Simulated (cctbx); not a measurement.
# What bonding does to the structure factors of LiCl

LiCl (space group Fm3̄m, No. 225), with a = 5.158 Å. Static structure factors of the conventional cell, from a PBE density from GPAW (a 550 eV cutoff and 6 × 6 × 6 k-points), are set against those of free spherical atoms at the same places. The geometry is the one relaxed with PBE. The right panel gives the relative changes of the structure factors for X-rays and for electrons, without the weakest reflections.

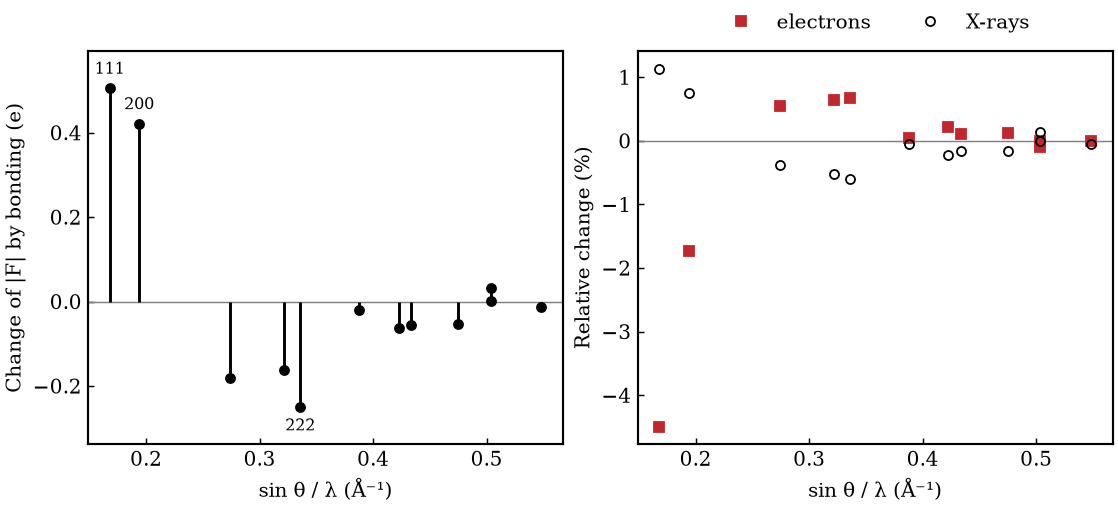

Among the reflections shown the largest change is on 111: |F| goes from 44.73 to 45.23 e, a change of +1.1 %. Electrons feel the nuclei and the electrons together, and at low angles the two nearly cancel, so the same change of density weighs more: for electrons the structure factor of 111 changes by −4.5 %, for X-rays by 1.1 %.

Values given without a source come from calculations.

Measured cost of this study's runs, whether or not they are used above (LiCl), on shared hosts:

| program | run | level | atoms | k-mesh | cutoff | hardware | wall time |
| --- | --- | --- | --- | --- | --- | --- | --- |
| GPAW | SCF and density | PBE | 2 | 6×6×6 | 550 eV | 4 MPI ranks of Arm Neoverse V1 | 4.4 s |
| cctbx | structure factors | – | – | – | – | 1 thread of Arm Neoverse V1 | 0.36 s |

Each time is that of one step. Some steps read the files of earlier runs, which need not all be listed here.
